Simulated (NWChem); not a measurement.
**Property calculation of HF**

System: HF.
Method: wB97X/jorge-DZP-DKH, RKS, DKH3 (NWChem 7.3.0).

The geometry comes from this level: PBE0-D4/def2-TZVP.

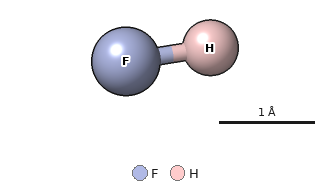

**Figure 1.** The structure as given in the input (ball-and-stick view, seen at an oblique angle). Bond lengths as drawn: F–H 0.92 Å.

Results in brief:

```csv
quantity,value
outcome,converged
total energy,−100.527784 hartree
dipole moment,1.92 D
hardware,"1 thread of Intel Xeon @ 2.50GHz (Skylake/Cascade Lake), 64 GiB of memory available, shared host"
wall time,5.4 s
peak memory,0.15 GiB
```

Settings chosen away from the usual ones: grid set to coarse (from fine); max_iter set to 50.

Input:
```
start fh
title "FH wB97X"
memory total 2200 mb
charge 0
geometry units atomic noautosym nocenter noautoz
   F   -0.73699319   0.27325440  -0.37114221
   H    0.73699319  -0.27325440   0.37114221
end
basis spherical bse
   F library jorge-DZP-DKH
   H library jorge-DZP-DKH
end
relativistic
   douglas-kroll dk3
end
dft
   xc wb97x
   mult 1
   grid coarse
   direct
   iterations 50
   mulliken
   print low
end
property
   esp
   efield
   octupole
   dipole
   quadrupole
   moldenfile
   molden_norm janpa
end
task dft property
```

Launched with:
```bash
nwchem fh.nw > fh.out
```

The program's output:
```
Northwest Computational Chemistry Package (NWChem) 7.3.0
             --------------------------------------------------------

           Job information
           ---------------

    nwchem branch   = 7.3.0
    use scalapack   = T
    input           = fh.nw
    prefix          = fh.
    data base       = ./fh.db
    status          = startup
    nproc           =        1

           Memory information
           ------------------

    heap     =     72089594 doubles =      550.0 Mbytes
    stack    =     72089599 doubles =      550.0 Mbytes
    global   =    144179200 doubles =     1100.0 Mbytes (distinct from heap & stack)
    total    =    288358393 doubles =     2200.0 Mbytes
    verify   = yes
    hardfail = no

           Directory information
           ---------------------

  0 permanent = .
  0 scratch   = .

                                NWChem Input Module
                                -------------------

                                     FH wB97X
                                     --------

                             Geometry "geometry" -> ""
                             -------------------------

 Output coordinates in a.u. (scale by  1.000000000 to convert to a.u.)

  No.       Tag          Charge          X              Y              Z
 ---- ---------------- ---------- -------------- -------------- --------------
    1 F                    9.0000    -0.73699319     0.27325440    -0.37114221
    2 H                    1.0000     0.73699319    -0.27325440     0.37114221

      Atomic Mass
      -----------

      F                 18.998400
      H                  1.007825

 Effective nuclear repulsion energy (a.u.)       5.1769523041

            Nuclear Dipole moment (a.u.)
            ----------------------------
        X                 Y               Z
 ---------------- ---------------- ----------------
    -5.8959455200     2.1860352000    -2.9691376800

            XYZ format geometry
            -------------------
     2
 geometry
 F                    -0.39000003     0.14460001    -0.19640001
 H                     0.39000003    -0.14460001     0.19640001

 ==============================================================================
                                internuclear distances
 ------------------------------------------------------------------------------
       center one      |      center two      | atomic units |       a.u.
 ------------------------------------------------------------------------------
    2 H                |   1 F                |     1.73847  |     1.73847
 ------------------------------------------------------------------------------
                         number of included internuclear distances:          1
 ==============================================================================

                      Basis "ao basis" -> "" (spherical)
                      -----
  [basis functions not shown]

 Summary of "ao basis" -> "" (spherical)
 ------------------------------------------------------------------------------
       Tag                 Description            Shells   Functions and Types
 ---------------- ------------------------------  ------  ---------------------
 F                       jorge-DZP-DKH               7       15   4s2p1d
 H                       jorge-DZP-DKH               3        5   2s1p

Douglas-Kroll integrals are switched on !

Integrals for the no-pair equation with
Douglas-Kroll Hamiltonian correct to third order in the external potential
will be computed (3rd-order Douglas-Kroll).

                              NWChem Property Module
                              ----------------------

                                     FH wB97X

  itol2e modified to match energy
  convergence criterion.

                                 NWChem DFT Module
                                 -----------------

                                     FH wB97X

  int_init: cando_txs set to always be  F
  Caching 1-el integrals
   Time after variat. SCF:      0.6

     ---------------------------------------------
      Total Density - Mulliken Population Analysis
     ---------------------------------------------

    Atom       Charge   Shell Charges
 -----------   ------   -------------------------------------------------------
    1 F    9     9.45   0.96  1.01  0.90  0.99  4.20  1.38  0.00
    2 H    1     0.55   0.44  0.03  0.07
   Time prior to 1st pass:      0.6

           Memory utilization after 1st SCF pass:
           Heap Space remaining (MW):       38.18            38177986
          Stack Space remaining (MW):       72.09            72089380

   convergence    iter        energy       DeltaE   RMS-Dens  Diis-err    time
 ---------------- ----- ----------------- --------- --------- ---------  ------
 d= 0,ls=0.0,diis     1   -100.4987203181 -1.06D+02  2.19D-02  3.35D-01     1.2
 d= 0,ls=0.0,diis     2   -100.5125736483 -1.39D-02  9.57D-03  2.04D-01     1.8
 d= 0,ls=0.0,diis     3   -100.5275236586 -1.50D-02  1.17D-03  3.27D-03     2.4
 d= 0,ls=0.0,diis     4   -100.5277790715 -2.55D-04  1.91D-04  4.41D-05     3.0
 d= 0,ls=0.0,diis     5   -100.5277837197 -4.65D-06  3.89D-05  8.05D-07     3.5
 d= 0,ls=0.0,diis     6   -100.5277838708 -1.51D-07  6.78D-06  1.06D-08     4.1
 d= 0,ls=0.0,diis     7   -100.5277838737 -2.87D-09  1.14D-06  1.50D-10     4.7

         Total DFT energy =     -100.527783873710
      One electron energy =     -150.688792428249
           Coulomb energy =       55.829124624589
    Exchange-Corr. energy =      -10.845068374105
 Nuclear repulsion energy =        5.176952304056

 Numeric. integr. density =        9.999999994103

     Total iterative time =      4.1s

     ---------------------------------------------
      Total Density - Mulliken Population Analysis
     ---------------------------------------------

    Atom       Charge   Shell Charges
 -----------   ------   -------------------------------------------------------
    1 F    9     9.26   0.96  1.01  0.89  1.00  4.01  1.39  0.00
    2 H    1     0.74   0.63  0.02  0.09

     -------------------------------------------
      Total Density - Lowdin Population Analysis
     -------------------------------------------

    Atom       Charge   Shell Charges
 -----------   ------   -------------------------------------------------------
    1 F    9     9.10   1.00  0.98  0.81  0.89  3.77  1.64  0.01
    2 H    1     0.90   0.53  0.14  0.23

          -------------
          Dipole Moment
          -------------
  int_init: cando_txs set to always be  F

 Center of charge (in au) is the expansion point
         X =      -0.5895946 Y =       0.2186035 Z =      -0.2969138

   Dipole moment        0.7546709822 A.U.
             DMX        0.6398567801 DMXEFC        0.0000000000
             DMY       -0.2372392078 DMYEFC        0.0000000000
             DMZ        0.3222253104 DMZEFC        0.0000000000
   -EFC- dipole         0.0000000000 A.U.
   Total dipole         0.7546709822 A.U.

   Dipole moment        1.9181968024 Debye(s)
             DMX        1.6263660037 DMXEFC        0.0000000000
             DMY       -0.6030064764 DMYEFC        0.0000000000
             DMZ        0.8190212353 DMZEFC        0.0000000000
   -EFC- dipole         0.0000000000 DEBYE(S)
   Total dipole         1.9181968024 DEBYE(S)

 1 a.u. = 2.541766 Debyes

          -----------------
          Quadrupole Moment
          -----------------
  int_init: cando_txs set to always be  F

 Center of charge (in au) is the expansion point
         X =      -0.5895946 Y =       0.2186035 Z =      -0.2969138

 < R**2 > =  13.538983 a.u.  ( 1 a.u. = 0.280023 10**(-16) cm**2 )
 ( also called diamagnetic susceptibility )

   Second moments in atomic units

   Component  Electronic+nuclear     Point charges             Total
  --------------------------------------------------------------------------
      XX           -3.0325041704          0.0000000000         -3.0325041704
      YY           -3.9553330545          0.0000000000         -3.9553330545
      ZZ           -3.8310815114          0.0000000000         -3.8310815114
      XY           -0.3966893768          0.0000000000         -0.3966893768
      XZ            0.5387952471          0.0000000000          0.5387952471
      YZ           -0.1997687007          0.0000000000         -0.1997687007

   Second moments in buckingham(s)

   Component  Electronic+nuclear     Point charges             Total
  --------------------------------------------------------------------------
      XX           -4.0784482163          0.0000000000         -4.0784482163
      YY           -5.3195709336          0.0000000000         -5.3195709336
      ZZ           -5.1524636665          0.0000000000         -5.1524636665
      XY           -0.5335119064          0.0000000000         -0.5335119064
      XZ            0.7246316546          0.0000000000          0.7246316546
      YZ           -0.2686711230          0.0000000000         -0.2686711230

   Quadrupole moments in atomic units

   Component  Electronic+nuclear     Point charges             Total
  --------------------------------------------------------------------------
      XX            0.8607031126          0.0000000000          0.8607031126
      YY           -0.5235402136          0.0000000000         -0.5235402136
      ZZ           -0.3371628990          0.0000000000         -0.3371628990
      XY           -0.5950340652          0.0000000000         -0.5950340652
      XZ            0.8081928707          0.0000000000          0.8081928707
      YZ           -0.2996530510          0.0000000000         -0.2996530510

   Quadrupole moments in buckingham(s)

   Component  Electronic+nuclear     Point charges             Total
  --------------------------------------------------------------------------
      XX            1.1575690838          0.0000000000          1.1575690838
      YY           -0.7041149922          0.0000000000         -0.7041149922
      ZZ           -0.4534540916          0.0000000000         -0.4534540916
      XY           -0.8002678597          0.0000000000         -0.8002678597
      XZ            1.0869474819          0.0000000000          1.0869474819
      YZ           -0.4030066845          0.0000000000         -0.4030066845

 1 a.u. = 1.344911 Buckinghams = 1.344911 10**(-26) esu*cm**2

          ---------------
          Octupole Moment
          ---------------
  int_init: cando_txs set to always be  F

 Center of charge (in au) is the expansion point
         X =      -0.5895946 Y =       0.2186035 Z =      -0.2969138

   Third moments in atomic units

   Component  Electronic+nuclear     Point charges             Total
  --------------------------------------------------------------------------
      XXX           1.7314326461          0.0000000000          1.7314326461
      YYY          -0.2865552368          0.0000000000         -0.2865552368
      ZZZ           0.4542027219          0.0000000000          0.4542027219
      XXY          -0.4886882145          0.0000000000         -0.4886882145
      XXZ           0.6637507900          0.0000000000          0.6637507900
      YYX           0.3594729123          0.0000000000          0.3594729123
      YYZ           0.1810268709          0.0000000000          0.1810268709
      ZZX           0.4885361500          0.0000000000          0.4885361500
      ZZY          -0.1811341739          0.0000000000         -0.1811341739
      XYZ          -0.2075048299          0.0000000000         -0.2075048299

   Third moments in 10**(-34) esu*cm**3

   Component  Electronic+nuclear     Point charges             Total
  --------------------------------------------------------------------------
      XXX           1.2322398370          0.0000000000          1.2322398370
      YYY          -0.2039379234          0.0000000000         -0.2039379234
      ZZZ           0.3232506268          0.0000000000          0.3232506268
      XXY          -0.3477935380          0.0000000000         -0.3477935380
      XXZ           0.4723834723          0.0000000000          0.4723834723
      YYX           0.2558325580          0.0000000000          0.2558325580
      YYZ           0.1288346517          0.0000000000          0.1288346517
      ZZX           0.3476853156          0.0000000000          0.3476853156
      ZZY          -0.1289110180          0.0000000000         -0.1289110180
      XYZ          -0.1476786974          0.0000000000         -0.1476786974

   Octupole moments in atomic units

   Component  Electronic+nuclear     Point charges             Total
  --------------------------------------------------------------------------
      XXX           0.4594190526          0.0000000000          0.4594190526
      YYY           0.7181783459          0.0000000000          0.7181783459
      ZZZ          -0.8129637695          0.0000000000         -0.8129637695
      XXY          -0.7435317237          0.0000000000         -0.7435317237
      XXZ           1.0098867836          0.0000000000          1.0098867836
      YYX          -0.3910385735          0.0000000000         -0.3910385735
      YYZ          -0.1969230141          0.0000000000         -0.1969230141
      ZZX          -0.0683804791          0.0000000000         -0.0683804791
      ZZY           0.0253533778          0.0000000000          0.0253533778
      XYZ          -0.5187620748          0.0000000000         -0.5187620748

   Octupole moments in 10**(-34) esu*cm**3

   Component  Electronic+nuclear     Point charges             Total
  --------------------------------------------------------------------------
      XXX           0.3269630267          0.0000000000          0.3269630267
      YYY           0.5111189106          0.0000000000          0.5111189106
      ZZZ          -0.5785765592          0.0000000000         -0.5785765592
      XXY          -0.5291626054          0.0000000000         -0.5291626054
      XXZ           0.7187243053          0.0000000000          0.7187243053
      YYX          -0.2782974603          0.0000000000         -0.2782974603
      YYZ          -0.1401477461          0.0000000000         -0.1401477461
      ZZX          -0.0486655664          0.0000000000         -0.0486655664
      ZZY           0.0180436947          0.0000000000          0.0180436947
      XYZ          -0.3691967435          0.0000000000         -0.3691967435

 1 a.u. = 0.711688 10**(-34) esu*cm**3
  int_init: cando_txs set to always be  F

          ---------------------------------------------
          Electrostatic potential/diamagnetic shielding
          ---------------------------------------------

 1 a.u. = 9.07618 esu/cm ( or statvolts )
   Point      X         Y         Z     Total Potential(a.u.)   Diamagnetic shielding(a.u.)
    1 F   -0.73699   0.27325  -0.37114     -26.664362            27.239579
    2 H    0.73699  -0.27325   0.37114      -0.908602             6.085554
  int_init: cando_txs set to always be  F
 scftyp:RHF
 theory:dft

          --------------
          Electric field
          --------------

 1 a.u. = 0.171524 10**(-8) dyn/esu

   Atom       X         Y         Z                        Electric field (a.u.)
                                              X              Y              Z           Field
  ------------------------------------------------------------------------------------------------
    1 F   -0.73699   0.27325  -0.37114      -0.066108       0.024511      -0.033291       0.077970
    2 H    0.73699  -0.27325   0.37114       0.027088      -0.010043       0.013641       0.031949
  int_init: cando_txs set to always be  F
 MOLDEN output will be written to the file ./fh.molden
  do_norm_janpa  T
  do_norm_nwchem  F
  molden scftype: RHF                  spinref:                     1

 Task  times  cpu:        4.7s     wall:        4.7s
 Total times  cpu:        4.8s     wall:        4.8s
```

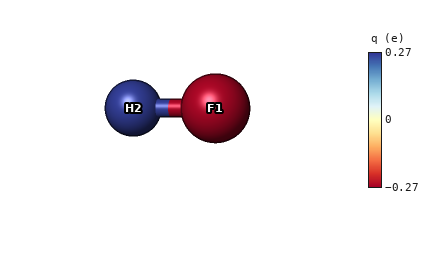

**Figure 2.** Mulliken charges, as the colour of each atom (ball-and-stick view, seen at a tilt; atoms are numbered from 1 in the order of the input). By element: F −0.26 and H +0.26 e.
